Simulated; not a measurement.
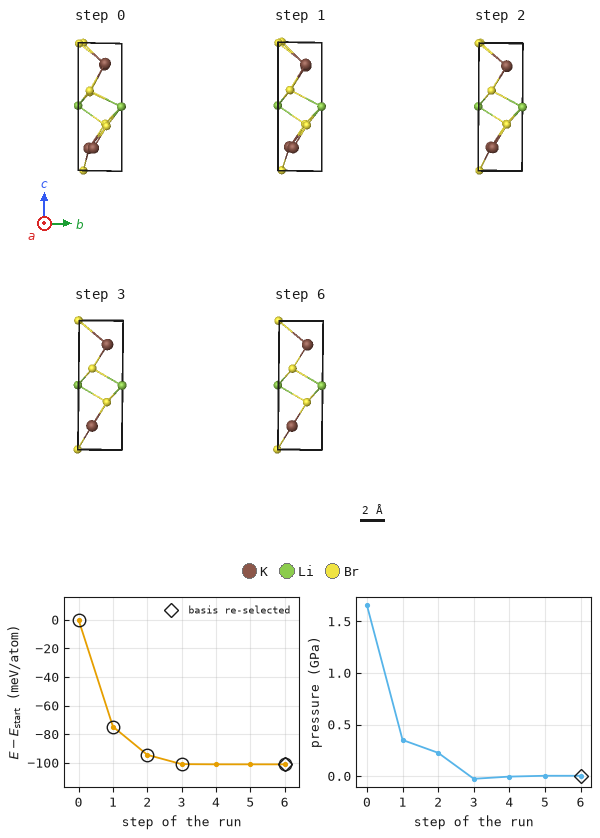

Frames of a relaxation of a crystal of K$_{2}$LiBr$_{3}$ (built on the Sn2GeTe3-164 type type), marked on the history of the run. Style: ball-and-stick. Shown: the cell of the calculation, along the a axis.

Case: shaken.

Method: DFT, PBEsol, plane waves, PAW.

Input
```yaml
crystal:
  lattice:
    - [8.7190051383, 0.0177407755, 0.03589955]
    - [-2.1720693083, 3.709935042, -0.0467784282]
    - [0.0456761524, -0.1110790994, 10.8790165008]
  atoms:
    - { symbol: K, position: [0.1480383855, 0.6091087756, 0.8315965203] }
    - { symbol: K, position: [0.3334136326, 0.2513000915, 0.1752731146] }
    - { symbol: Li, position: [-0.0036785197, -0.0111607972, 0.5055072359] }
    - { symbol: Br, position: [0.1738742969, 0.6210656719, 0.369872893] }
    - { symbol: Br, position: [0.3137989598, 0.2717611291, 0.6139795938] }
    - { symbol: Br, position: [0.0407224329, 0.1209984736, -0.0001331093] }
    - { symbol: K, position: [0.6783199485, 0.6242421288, 0.8419006576] }
    - { symbol: K, position: [0.8158623381, 0.352621644, 0.1772819069] }
    - { symbol: Li, position: [0.4887297823, 0.0001065202, 0.5071281493] }
    - { symbol: Br, position: [0.6722910656, 0.6561742239, 0.3510071] }
    - { symbol: Br, position: [0.8365299553, 0.2665848635, 0.6267225936] }
    - { symbol: Br, position: [0.4846888127, 0.0246377739, -0.0061007848] }
kpoints:
  mp_grid: { grid: [6, 6, 2] }
hamiltonian:
  xc: pbesol
scf:
  occupations: { method: fermi_dirac, width: 0.05 }
relax:
  f_tol: 0.01
  cell: {}
  max_steps: 120
```

Q: Describe the path.

A: Br6 moves most relative to the cell: 0.52 Å along [−1 −3 0]. By element the largest moves are Br 0.52 Å, K 0.35 Å, Li 0.16 Å. The drawn cell changes as follows: a 8.719 → 8.626 Å (−1.1 %), b 4.299 → 4.315 Å (+0.4 %), c 10.880 → 10.978 Å (+0.9 %), α 91.2° → 90.0°, β 89.5° → 90.0°, γ 120.2° → 120.0°; the volume changes by +0.5 %. Among the contacts that change: K1–Br6 2.606 → 3.210 Å, Br5–K7 3.696 → 3.219 Å, K2–Br12 2.784 → 3.210 Å, K7–Br12 2.826 → 3.210 Å. Bond angles that change, for instance: K2–Br6–K7 154.8° → 180.0°, K1–Br6–K8 160.2° → 180.0°, Br6–K2–Br10 161.0° → 179.8°. The space group (tolerance 0.01 Å) goes from P1 (No. 1) to P2 (No. 3). Over 5 accepted moves (6 points after the start) the energy falls by 101 meV per atom. Largest force component: 1.8 eV/Å at the start, 0.0041 eV/Å at the end. Pressure: 1.66 GPa at the start and 0.00 GPa at the end. The SCF was repeated once at an unchanged geometry on a basis and grid sized afresh for the cell, which shifted the energy by less than 0.05 meV per atom at most. Energy changes below include the shifts from bases selected anew. From step 0 to 1: K1 moves most (0.20 Å), volume +1.2 %, energy −74.7 meV per atom. From step 1 to 2: Br6 moves most (0.20 Å), volume −1.0 %, energy −19.7 meV per atom. From step 2 to 3: Br6 moves most (0.16 Å), volume +0.4 %, energy −6.5 meV per atom. From step 3 to 6: Li3 moves most (0.05 Å), volume −0.1 %, energy −0.1 meV per atom.

```json
{"step": "0", "E − E(0), meV/atom": "0.00", "largest force component, eV/Å": "1.8269", "pressure, GPa": "1.66", "volume, Å³/atom": "29.357", "note": ""}
{"step": "1", "E − E(0), meV/atom": "-74.66", "largest force component, eV/Å": "0.6054", "pressure, GPa": "0.35", "volume, Å³/atom": "29.717", "note": ""}
{"step": "2", "E − E(0), meV/atom": "-94.37", "largest force component, eV/Å": "0.2967", "pressure, GPa": "0.23", "volume, Å³/atom": "29.413", "note": ""}
{"step": "3", "E − E(0), meV/atom": "-100.88", "largest force component, eV/Å": "0.0201", "pressure, GPa": "-0.03", "volume, Å³/atom": "29.534", "note": ""}
{"step": "4", "E − E(0), meV/atom": "-101.01", "largest force component, eV/Å": "0.0026", "pressure, GPa": "0.00", "volume, Å³/atom": "29.505", "note": ""}
{"step": "5", "E − E(0), meV/atom": "-101.02", "largest force component, eV/Å": "0.0041", "pressure, GPa": "0.00", "volume, Å³/atom": "29.490", "note": ""}
{"step": "6", "E − E(0), meV/atom": "-101.03", "largest force component, eV/Å": "0.0041", "pressure, GPa": "0.00", "volume, Å³/atom": "29.490", "note": "same geometry, new basis"}
```

Timing: the PBEsol relaxation behind this (12 atoms in its input) took 37 s of wall time on one NVIDIA H100 GPU, with 2 threads of AMD EPYC 7R13 (Zen 3). The host was shared, and the program was a development build.
